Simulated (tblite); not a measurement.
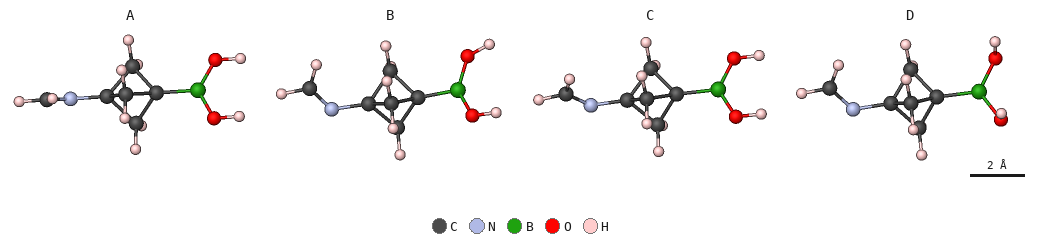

4 geometries from one relaxation of C$_{6}$H$_{10}$BNO$_{2}$, in shuffled order. The picture is a ball-and-stick view, seen at a tilt.

Level of theory: GFN2-xTB geometry optimisation, gas phase (tblite). 

Q: Order the frames from highest to lowest energy.

A: D, B, C, A. They are steps 0, 19, 84, 123, at +44.7 kcal/mol, +7.24 kcal/mol, +1.25 kcal/mol relative to the last. After 123 geometry steps the energy has fallen by 44.7 kcal/mol. The atom that moves furthest after the best rigid fit is an H atom (1.37 Å). Largest moves by element: H 1.37 Å, N 0.51 Å, C 0.44 Å, O 0.35 Å, B 0.24 Å. Near-neighbour distances that change, for instance: B–O 1.458 → 1.355 Å, C–H 1.126 → 1.087 Å, C–N 1.292 → 1.253 Å, H–O 0.996 → 0.958 Å. Among the angles between lasting bonds that change: B–O–H 104.6° → 117.5°, B–O–H 105.5° → 117.7°, N–C–C 123.7° → 130.8°. Among other motions, torsion angles change about B–O by about 90°, B–O by about 90°, C–N by about 60°. Cost: 0.94 s on 1 thread of Arm Neoverse V1 (shared host).
